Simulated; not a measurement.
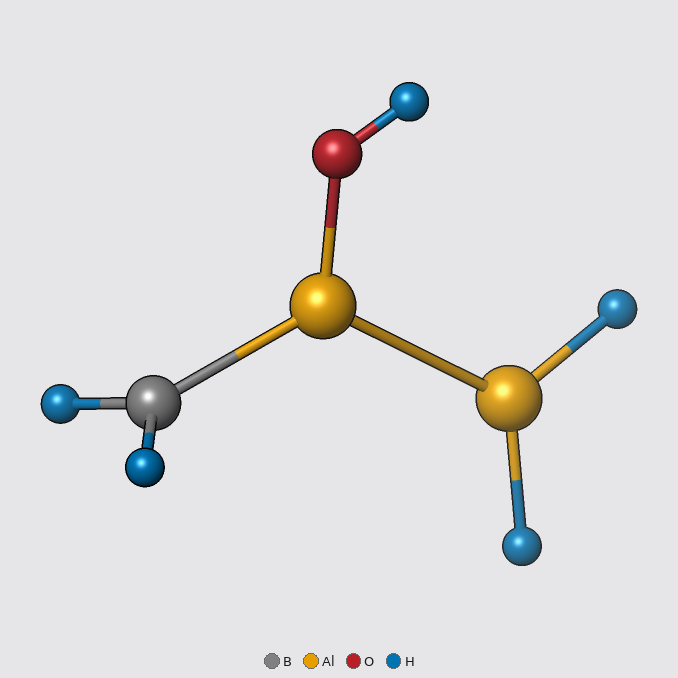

The geometry was computed by an optimisation with PBE0-D4/def2-TZVP. No frequency run is at hand to confirm it as a minimum. Properties computed with RKS PBE0-D4/def2-TZVP.

**Give the dipole moment at this level.**

0.60 D.

**What is the dispersion correction?**

−11.9 kJ/mol.

The PBE0-D4/def2-TZVP relaxation behind this (9 atoms in its input) needed 90 s of wall time on 2 threads of Arm Neoverse V1. The host was shared, so the time is rough. The program was a development build.
